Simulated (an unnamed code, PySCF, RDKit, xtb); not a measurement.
# CH4AlLiO: from the formula to a structure

Only the formula CH4AlLiO is given. Aim: find the structure of lowest free energy at 298.15 K, then its properties.

The funnel: GFN2-xTB relaxations, single points with a density functional, relaxations at B3LYP/6-31G*, harmonic vibrations, and a last energy at a higher level. All values are calculated.

4 further runs of the same task are left out: 4 set aside as unsound or not needed.

## (1) Drawing up candidates

All bonding patterns within simple valence rules are listed by program: one Lewis structure each, at most two rings and one unusual centre or charged pair. O–O, O–halogen and N–halogen bonds and N–N–N chains are not drawn. That gives 34 candidates.

c022 [Li]/[CH]=[O+]\[AlH3-]; c041 [Li][O+]1[CH2][AlH2-]1; c051 [CH2+][Li-][O][AlH2]; c064 [Li][C@H](O)[AlH2]; c080 O[CH2][Li-][AlH+]; c085 [OH][Li-][CH+][AlH2]; c120 [LiH-]/[O+]=[CH]/[AlH2]; c123 [Li][O][CH2][AlH2]; c144 [Li][CH2][O][AlH2]; c150 [CH2+][Li-][AlH][OH]; c175 C[O+]1[Li-][AlH]1; c184 [AlH2][O+]1[Li-][CH2]1; c200 [LiH-][Al+][CH2]O; c333 [AlH2][C@@H]1[Li-][OH+]1; c344 [Li][AlH2-][O+]=C; c348 [Li]/[CH]=[O+]/[AlH3-]; c369 [CH3][Al+][Li-][OH]; c371 [Li-]1[OH+][CH2][AlH]1; c381 O[CH+][Li-][AlH2]; c404 [Li][C@@H]1[OH+][AlH2-]1; c478 [CH3][Li-][Al+][OH]; c525 [LiH-][O+]1[CH2][AlH]1; c530 [Li][O][AlH][CH3]; c536 C=[O+][Li-][AlH2]; c592 [Li][AlH][CH2]O; c639 [Li][AlH][O]C; c727 C[O][Li-][AlH+]; c733 [Li][Al]([CH3])[OH]; c743 [Li-]1[CH2][AlH][OH+]1; c815 [LiH-][Al+][O]C; c864 [CH3][Al]1[Li-][OH+]1; c886 [LiH-]/[O+]=[CH]\[AlH2]; c918 [Li][CH2][AlH][OH]; c975 [Li][Al@@H-]1[CH2][OH+]1.

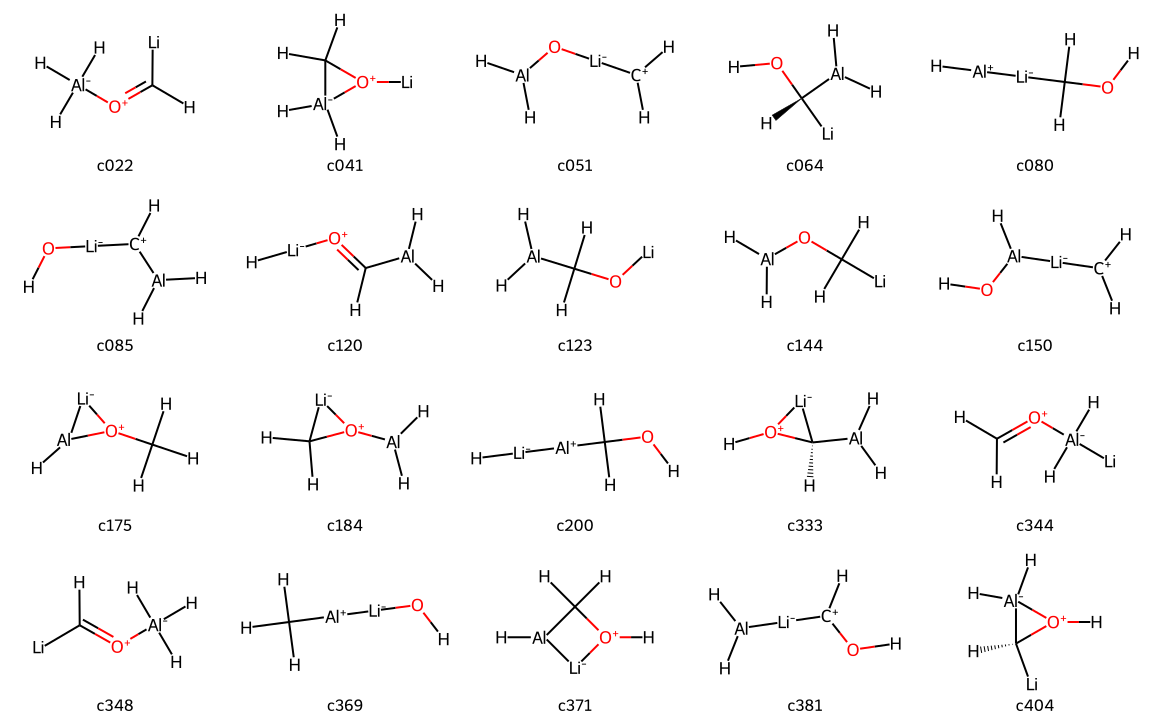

Structural formulas of the candidates (the first 20).

Candidates are built by distance geometry, with a force field where one applies, in up to four conformers (letters a to d). 10 starts with atoms placed at random are added, to find patterns that the rules miss.

## (2) First filter: tight binding

All 49 starts are relaxed the same way. One of them, c200a (enumerated, embedded by distance geometry and UFF), in full:

Contents of start.xyz:

```xyz
8
c200a
C      0.670586     0.916668    -0.580232
Al    -0.088499    -0.498835    -1.723307
Li    -1.116023    -2.384427    -3.210762
O      1.938246     0.476821    -0.132712
H     -1.738314    -3.638589    -4.122634
H     -0.027953     1.162434     0.215965
H      0.843261     1.824438    -1.260980
H      2.244979     1.255959     0.449096
```

The run is started by

```sh
$ xtb start.xyz --gfn 2 --opt
```

The program printed, shortened:

```text
* xtb version 6.7.1
[...]
          :  # basis functions                  26          :
[...]
          :  # electrons                        18          :
[...]
          :  Hamiltonian                  GFN2-xTB          :
[...]
          :  net charge                          0          :
          :  unpaired electrons                  0          :
[...]
   *** convergence criteria satisfied after 14 iterations ***
[...]
   *** GEOMETRY OPTIMIZATION CONVERGED AFTER 27 ITERATIONS ***
[...]
   *** convergence criteria satisfied after 3 iterations ***
[...]
         ::                     SUMMARY                     ::
         :::::::::::::::::::::::::::::::::::::::::::::::::::::
         :: total energy              -9.542374472902 Eh    ::
         :: gradient norm              0.000495895323 Eh/a0 ::
         :: HOMO-LUMO gap              2.934367389941 eV    ::
         ::.................................................::
         :: SCC energy                -9.614161409833 Eh    ::
         :: -> isotropic ES            0.035780117637 Eh    ::
         :: -> anisotropic ES          0.011052782457 Eh    ::
         :: -> anisotropic XC         -0.005698513079 Eh    ::
         :: -> dispersion             -0.003189412773 Eh    ::
         :: repulsion energy           0.071786936931 Eh    ::
         :: add. restraining           0.000000000000 Eh    ::
         :: total charge              -0.000000000000 e     ::
         :::::::::::::::::::::::::::::::::::::::::::::::::::::
[...]
         9        2.0000           -0.3212843              -8.7426 (HOMO)
        10                         -0.2134483              -5.8082 (LUMO)
[...]
          | TOTAL ENERGY               -9.542374472902 Eh   |
          | GRADIENT NORM               0.000495895323 Eh/α |
          | HOMO-LUMO GAP               2.934367389941 eV   |
           -------------------------------------------------
[...]
```

## (3) What the search left

49 of the 49 relaxations converged; 15 ended on a minimum already found. 34 distinct structures remain, the lowest 22 here:

```csv
label,start,SMILES after,spin,energy (kcal/mol),note
c376,random and drawn,[Li][O][AlH][CH3],singlet,0.0,
c815a,drawn,[LiH][Al][O][CH3] ‡,singlet,26.8,
c736,random,[Al][O]1[LiH][H][CH2]1 ‡,singlet,27.8,
c123c,drawn,[Li]1[CH2]2[AlH2][O]12 ‡,singlet,35.3,bonds changed
c639a,drawn,[Li][AlH][O]C,singlet,39.4,
c864a,drawn,[Li][OH][Al][CH3] ‡,singlet,40.4,
c733a,drawn,[Li][Al]([CH3])[OH],singlet,40.6,
c369a,drawn,[Li][OH][Al][CH3] ‡,singlet,40.6,bonds changed
c478a,drawn,[Li][Al]([CH3])[OH],singlet,40.8,bonds changed
c536a,drawn,[Li][O]([CH3])[AlH] ‡,singlet,41.2,bonds changed
c144b,drawn,[Li]1[CH2]2[AlH2][O]12 ‡,singlet,42.9,bonds changed
c144a,drawn,[AlH2][O]1[Li][CH2]1 ‡,singlet,43.4,bonds changed
c207,random and drawn,[Li]1[CH2][AlH][OH]1 ‡,singlet,44.7,
c918a,drawn,[OH][AlH]1[Li][CH2]1 ‡,singlet,45.2,bonds changed
c525a,drawn,[LiH]1[CH2]2[AlH][O]12 ‡,singlet,53.9,bonds changed
c022a,drawn,[H]1[Li][CH][O][AlH2]1 ‡,singlet,56.1,H-bridged
c886a,drawn,[LiH][O]1[CH][AlH2]1 ‡,singlet,62.6,bonds changed
c120a,drawn,[H]1[LiH][O]2[AlH2][C]12 ‡,singlet,64.4,bonds changed
c348a,drawn,[AlH3][O]1[Li][CH]1 ‡,singlet,64.7,bonds changed
c344a,drawn,[Li][O]([CH2])[AlH2] ‡,singlet,71.4,bonds changed
c200a,drawn,[LiH][Al]1[CH2][OH]1 ‡,singlet,85.2,bonds changed
c051a,drawn,[CH2][Li][O][AlH2] ‡,singlet,89.2,
```

‡ marks the bonded skeleton alone, with all bonds drawn single: no Lewis structure was assigned that passes a check against the bond lengths.

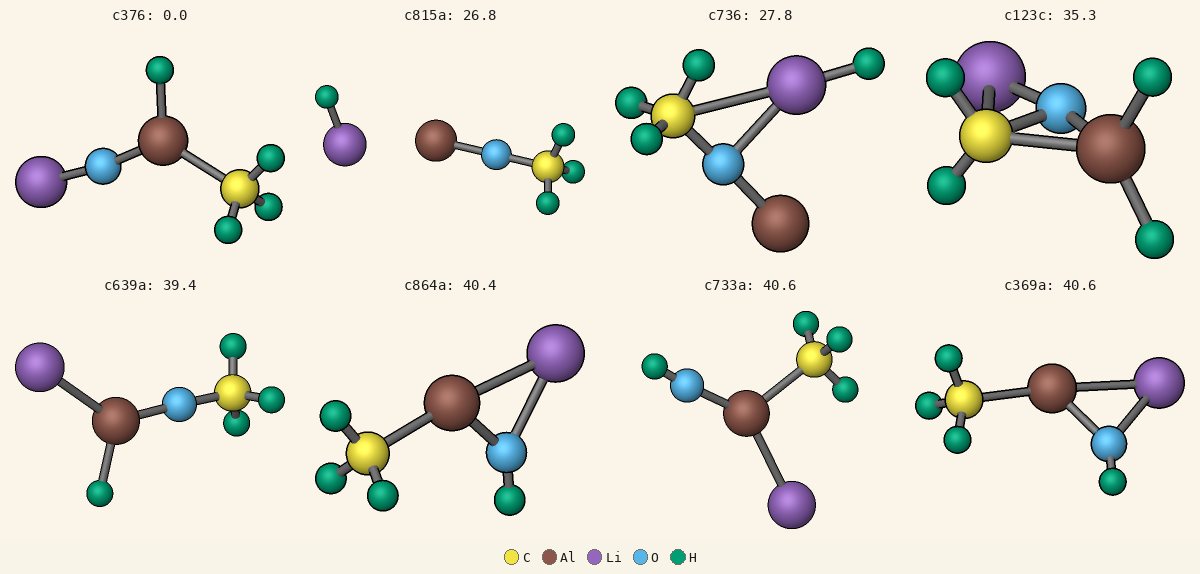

The 8 lowest minima that did not fall apart, with their GFN2-xTB energies in kcal/mol.

## (4) Screening with a density functional

A choice of the minima (the low ones first, few conformers of a pattern, up to a cap) and the lowest that fell apart get a single point at r2SCAN-D4/def2-SVP on the tight-binding geometry, and one at HF/STO-3G for comparison. The lowest singlets are also tried as triplets at the same geometry (label ending in t). The first, c376:

Contents of input.yaml:

```yaml
basis:
  gaussian:
    orbitals: def2-SVP
crystal:
  periodic: [false, false, false]
  atoms:
    - {symbol: C, position_ang: [-0.527100, -0.176170, -1.357710]}
    - {symbol: Al, position_ang: [-0.464900, 0.935123, 0.310229]}
    - {symbol: Li, position_ang: [1.375399, 0.756789, 2.957717]}
    - {symbol: O, position_ang: [0.516954, 0.756717, 1.616372]}
    - {symbol: H, position_ang: [-1.471952, 2.115460, 0.370916]}
    - {symbol: H, position_ang: [-0.775000, -1.225957, -1.168366]}
    - {symbol: H, position_ang: [-1.287735, 0.211742, -2.042688]}
    - {symbol: H, position_ang: [0.421493, -0.181975, -1.905261]}
hamiltonian:
  xc: r2scan
  dispersion: d4
scf:
  lower_state_search: "off"
```

The run is started by

```sh
$ dft run input.yaml --threads 1 --pin off --max-ram 2610MiB --events-out events.jsonl --progress --plain --runs-dir runs
```

The program printed, shortened:

```text
Warning: RAYON_NUM_THREADS=1 ignored (pool sized by the plan → 1); use --threads N
Functional definition: r2SCAN
  name "r2SCAN"
[...]
862 factors; their error is unknown
[...]
mean field -9945.97605549 eV, -365.5078784146 hartree, gradient 1.1e-6 eV, S^2 0.000000; 0 other end points of the search recorded, 0 dependent functions left out
reference -9945.97607570 eV, -365.5078791574 hartree; 17, 17 occupied and 58, 58 virtual orbitals, 862 factors
Total energy: -9946.00511319 eV, -365.5089462654 hartree
Checks for a lower state left out: stability, starts, cluster_reference, orbital_swaps, neighbouring_geometries, increment
```

Run time: 2.2 s. Hardware: 1 thread of Arm Neoverse V1, shared host.

Relative energies in kcal/mol, each column from its lowest structure that stays in one piece:

```csv
label,SMILES,spin,GFN2-xTB,HF/STO-3G,r2SCAN-D4/def2-SVP
c376,[Li][O][AlH][CH3],singlet,0.0,0.0,0.0
c123c,[Li]1[CH2]2[AlH2][O]12 ‡,singlet,35.3,46.3,44.1
c736,[Al][O]1[LiH][H][CH2]1 ‡,singlet,27.8,46.2,70.1
c815a,[LiH][Al][O][CH3] ‡,singlet,26.8,50.7,77.7
c376t,[Li][O][AlH][CH3],triplet,–,–,98.8
c878,[H][H].[Li]1[C]2[O][AlH2]12 ‡,singlet,117.8,144.3,124.0
c736t,[Al][O]1[LiH][H][CH2]1 ‡,triplet,–,–,132.0
c123ct,[Li]1[CH2]2[AlH2][O]12 ‡,triplet,–,–,134.4
```

‡ marks the bonded skeleton alone, with all bonds drawn single: no Lewis structure was assigned that passes a check against the bond lengths.

## (5) Third filter: density-functional geometries

3 candidates are relaxed at B3LYP/6-31G* (chosen among the lowest in one piece). The first, c376:

input.yaml: that of step 4 with these lines changed.

```diff
@@ -1,4 +1 @@
-basis:
-  gaussian:
-    orbitals: def2-SVP
 crystal:
@@ -14,6 +11,6 @@
     - {symbol: H, position_ang: [0.421493, -0.181975, -1.905261]}
-hamiltonian:
-  xc: r2scan
-  dispersion: d4
-scf:
-  lower_state_search: "off"
+basis:
+  gaussian: {orbitals: 6-31G_st_-spherical.json}
+hamiltonian: {xc: {name: B3LYP}}
+scf: {lower_state_search: "off"}
+relax: {f_tol: 0.003}
```

The basis set 6-31G* is read from a file made from the Basis Set Exchange's data (not shown).

The run is started by

```sh
$ dft run input.yaml --threads 1 --pin off --max-ram 2610MiB --events-out events.jsonl --progress --plain --runs-dir runs
```

The program printed, shortened:

```text
Warning: RAYON_NUM_THREADS=1 ignored (pool sized by the plan → 1); use --threads N
[...]
Functional definition: B3LYP
  name "B3LYP"
[...]
761 factors; integrals over basis functions are off by at most 5.2e-4 eV
[...]
mean field -9953.36333713 eV, -365.7793560076 hartree, gradient 2.4e-6 eV, S^2 0.000000; 0 other end points of the search recorded, 0 dependent functions left out
[...]
Atom 4 at    -1.594605     2.204335     0.318485 Å, force    -0.000218    -0.000121    -0.000077 eV/Å
Atom 5 at    -0.742733    -1.207294    -1.075975 Å, force    -0.000123    -0.000010    -0.000053 eV/Å
Atom 6 at    -1.255748     0.160166    -2.076166 Å, force     0.000041     0.000198    -0.000016 eV/Å
Atom 7 at     0.465196    -0.165345    -1.815449 Å, force     0.000074    -0.000213     0.000093 eV/Å
Dipole moment:     0.824570    -0.210430     1.005999 e Å
Checks for a lower state left out: stability, starts, cluster_reference, orbital_swaps, neighbouring_geometries, increment
```

Wall time 27 s (1 thread of Arm Neoverse V1, shared host).

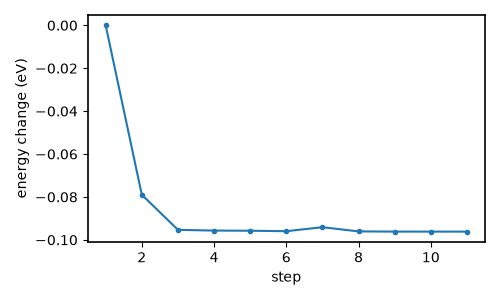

Energy along the run, all evaluated steps.

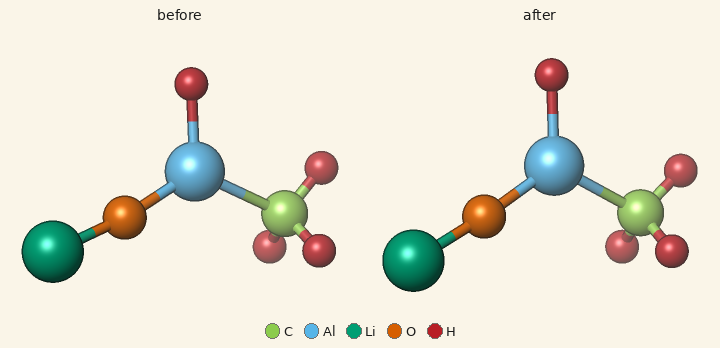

Before and after, at one scale.

After the run. Bond lengths: C1–Al2 1.978 Å, Al2–O4 1.687 Å, Li3–O4 1.639 Å, Al2–H5 1.607 Å, C1–H6 1.099 Å, C1–H7 1.097 Å, C1–H8 1.099 Å. Angles: C1–Al2–O4 122.7°, Al2–O4–Li3 176.2°, C1–Al2–H5 117.8°, O4–Al2–H5 119.5°, Al2–C1–H6 111.6°, Al2–C1–H7 112.1°, Al2–C1–H8 111.7°, H6–C1–H7 107.4°, H6–C1–H8 106.3°, H7–C1–H8 107.5°.

## (6) Ranking at B3LYP/6-31G*

```csv
label,spin,r2SCAN-D4/def2-SVP (kcal/mol),"B3LYP/6-31G*, relaxed (kcal/mol)",time,note
c376,singlet,0.0,0.0,27 s,
c736,singlet,70.1,27.7,69 s,H-bridged
c123c,singlet,44.1,43.4,23 s,
```

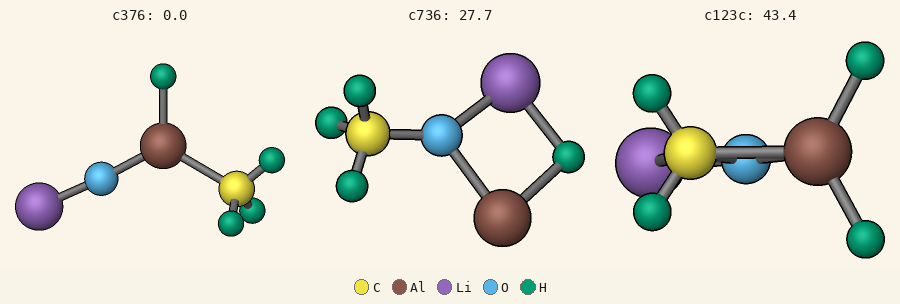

The relaxed structures, with energies at B3LYP/6-31G* in kcal/mol.

## (7) Vibrations and thermal terms

The lowest few in one piece go on as finalists. Harmonic vibrations at B3LYP/6-31G* test each finalist and give the zero-point energy and the thermal terms. The first, c376:

Contents of input.yaml:

```yaml
crystal:
  periodic: [false, false, false]
  atoms:
    - {symbol: C, position_ang: [-0.519680, -0.161360, -1.328428]}
    - {symbol: Al, position_ang: [-0.537107, 0.994918, 0.276739]}
    - {symbol: Li, position_ang: [1.467875, 0.610065, 2.899700]}
    - {symbol: O, position_ang: [0.503960, 0.756244, 1.582302]}
    - {symbol: H, position_ang: [-1.594605, 2.204335, 0.318485]}
    - {symbol: H, position_ang: [-0.742733, -1.207294, -1.075975]}
    - {symbol: H, position_ang: [-1.255748, 0.160166, -2.076166]}
    - {symbol: H, position_ang: [0.465196, -0.165345, -1.815449]}
basis:
  gaussian:
    orbitals: 6-31G_st_-spherical.json
total_charge: 0
hamiltonian:
  xc: {name: B3LYP}
scf:
  lower_state_search: off
phonons: {}
```

The basis set 6-31G* is read from a file made from the Basis Set Exchange's data (not shown).

The run is started by

```sh
$ dft run input.yaml --threads 1 --pin off --max-ram 2610MiB --events-out events.jsonl --progress --plain --runs-dir runs
```

The program printed, shortened:

```text
Warning: RAYON_NUM_THREADS=1 ignored (pool sized by the plan → 1); use --threads N
Functional definition: B3LYP
  name "B3LYP"
[...]
758 factors; integrals over basis functions are off by at most 5.7e-4 eV
[...]
mean field -9953.45950766 eV, -365.7828902093 hartree, gradient 1.7e-6 eV, S^2 0.000000; 0 other end points of the search recorded, 0 dependent functions left out
[...]
reference -9953.45979630 eV, -365.7829008167 hartree; 17, 17 occupied and 51, 51 virtual orbitals, 758 factors
[...]
WARN: phonons: modes at or below zero, which the zero-point energy, F, S and C_V leave out: 1, the lowest at -54.25 cm⁻¹. A minimum has none, and a first-order saddle one
[...]
Atom 5 at    -0.742733    -1.207294    -1.075975 Å, force    -0.000117    -0.000024    -0.000039 eV/Å
Atom 6 at    -1.255748     0.160166    -2.076166 Å, force     0.000062     0.000188    -0.000004 eV/Å
Atom 7 at     0.465196    -0.165345    -1.815449 Å, force     0.000068    -0.000213     0.000112 eV/Å
Dipole moment:     0.824569    -0.210429     1.006001 e Å
Vibrations: -54.25 63.07 77.27 225.41 406.10 572.13 653.97 691.78 704.69 807.42 1079.67 1269.95 1494.87 1496.10 1856.20 3022.02 3085.45 3100.40 cm⁻¹, zero-point energy 1.277440 eV
Checks for a lower state left out: stability, starts, cluster_reference, orbital_swaps, neighbouring_geometries, increment
```

Run time: 89 s. Hardware: 1 thread of Arm Neoverse V1, shared host.

## (8) c376 is a saddle point: moving off it

The lowest mode of c376 is imaginary, 54i cm⁻¹. The structure is pushed 0.25 Å along it and relaxed again.

Contents of input.yaml:

```yaml
crystal:
  periodic: [false, false, false]
  atoms:
    - symbol: C
      position_ang: [-0.504408, -0.156294, -1.334381]
    - symbol: Al
      position_ang: [-0.543863, 0.987641, 0.279951]
    - symbol: Li
      position_ang: [1.475496, 0.632137, 2.898801]
    - symbol: O
      position_ang: [0.511469, 0.762724, 1.582976]
    - symbol: H
      position_ang: [-1.659244, 2.147432, 0.349964]
    - symbol: H
      position_ang: [-0.979300, -1.162725, -1.107560]
    - symbol: H
      position_ang: [-1.091884, 0.306063, -2.183102]
    - symbol: H
      position_ang: [0.532858, -0.348765, -1.671367]
basis:
  gaussian:
    orbitals: 6-31G_st_-spherical.json
scf:
  lower_state_search: "off"
relax:
  f_tol: 0.003
total_charge: 0
hamiltonian:
  xc: {name: B3LYP}
```

The basis set 6-31G* is read from a file made from the Basis Set Exchange's data (not shown).

The run is started by

```sh
$ dft run input.yaml --threads 1 --pin off --max-ram 2610MiB --events-out events.jsonl --progress --plain --runs-dir runs
```

The program printed, shortened:

```text
Warning: RAYON_NUM_THREADS=1 ignored (pool sized by the plan → 1); use --threads N
[...]
Functional definition: B3LYP
  name "B3LYP"
[...]
757 factors; integrals over basis functions are off by at most 5.8e-4 eV
[...]
mean field -9953.41782289 eV, -365.7813583224 hartree, gradient 2.0e-6 eV, S^2 0.000000; 0 other end points of the search recorded, 0 dependent functions left out
[...]
Atom 4 at    -1.913093     1.814017     0.527677 Å, force     0.000231     0.000233     0.000458 eV/Å
Atom 5 at    -1.362004    -0.832449    -1.426102 Å, force     0.000676     0.000545     0.000241 eV/Å
Atom 6 at    -0.525086     0.501307    -2.206969 Å, force     0.000240    -0.000483     0.000592 eV/Å
Atom 7 at     0.408848    -0.770739    -1.400698 Å, force    -0.000358     0.000202    -0.000521 eV/Å
Dipole moment:     0.949299    -0.064202     0.911876 e Å
Checks for a lower state left out: stability, starts, cluster_reference, orbital_swaps, neighbouring_geometries, increment
```

Wall time 80 s (1 thread of Arm Neoverse V1, shared host).

The energy changes by -0.14 kcal/mol.

## (9) Zero-point energy and free-energy terms

At 298.15 K and 1 atm, ideal gas, rigid rotor and harmonic oscillator:

```csv
label,SMILES,spin,point group,lowest mode (cm⁻¹),zero-point (kcal/mol),G − E (kcal/mol)
c376,[Li][O][AlH][CH3],singlet,Cs,50,29.5,10.2
c736,[CH3][O]1[Li][H][Al]1 ‡,singlet,Cs,96,31.5,13.6
c123c,[Li]1[CH2]2[AlH2][O]12 ‡,singlet,Cs,50,27.9,10.2
```

‡ marks the bonded skeleton alone, with all bonds drawn single: no Lewis structure was assigned that passes a check against the bond lengths.

## (10) Last filter: a higher level

Each finalist gets a single point at CCSD(T)/def2-TZVP.

c376, CCSD(T)/def2-TZVP:

Contents of input.yaml:

```yaml
basis:
  gaussian: {orbitals: def2-TZVP}
crystal:
  periodic: [false, false, false]
  atoms:
    - {symbol: C, position_ang: [-0.498300, -0.159166, -1.328396]}
    - {symbol: Al, position_ang: [-0.610977, 0.890173, 0.343092]}
    - {symbol: Li, position_ang: [1.674766, 0.866689, 2.757229]}
    - {symbol: O, position_ang: [0.566970, 0.858382, 1.549449]}
    - {symbol: H, position_ang: [-1.913093, 1.814017, 0.527677]}
    - {symbol: H, position_ang: [-1.362004, -0.832449, -1.426102]}
    - {symbol: H, position_ang: [-0.525086, 0.501307, -2.206969]}
    - {symbol: H, position_ang: [0.408848, -0.770739, -1.400698]}
correlation: {method: ccsd_t, frozen_orbitals: {Al: 5, C: 1, O: 1, Li: 0, H: 0}}
```

The run is started by

```sh
$ dft run input.yaml --threads 1 --pin off --max-ram 2610MiB --events-out events.jsonl --progress --plain --runs-dir runs
```

The program printed, shortened:

```text
Warning: RAYON_NUM_THREADS=1 ignored (pool sized by the plan → 1); use --threads N
Functional definition: HF
  name "HF"
[...]
976 factors; integrals over basis functions are off by at most 9.7e-4 eV
[...]
mean field -9920.50289400 eV, -364.5717569962 hartree, gradient 1.3e-6 eV, S^2 0.000000; 0 other end points of the search recorded, 0 dependent functions left out
7 core orbitals not correlated: weight in the atoms' cores, before any rotation towards them, 1.000 or more for the frozen orbitals, at most 0.000 for the correlated occupied ones
reference -9920.50289400 eV, -364.5717569962 hartree; 10, 10 occupied and 120, 120 virtual orbitals, 976 factors
second order -14.59973499 eV of doubles, -0.00000000 eV of singles
cycle   1  -14.84025598 eV  change   -2.4e-1 eV  update   1.0e-1
[...]
cycle  10  -15.32041118 eV  change   -2.6e-6 eV  update   1.2e-5
perturbative correction -0.52704985 eV, -0.0193687248 hartree
Total energy: -9936.35035503 eV, -365.1541404473 hartree
```

Run time: 22 s. Hardware: 1 thread of Arm Neoverse V1, shared host; peak memory 0.76 GiB.

(Continued in part 2 of 2.)
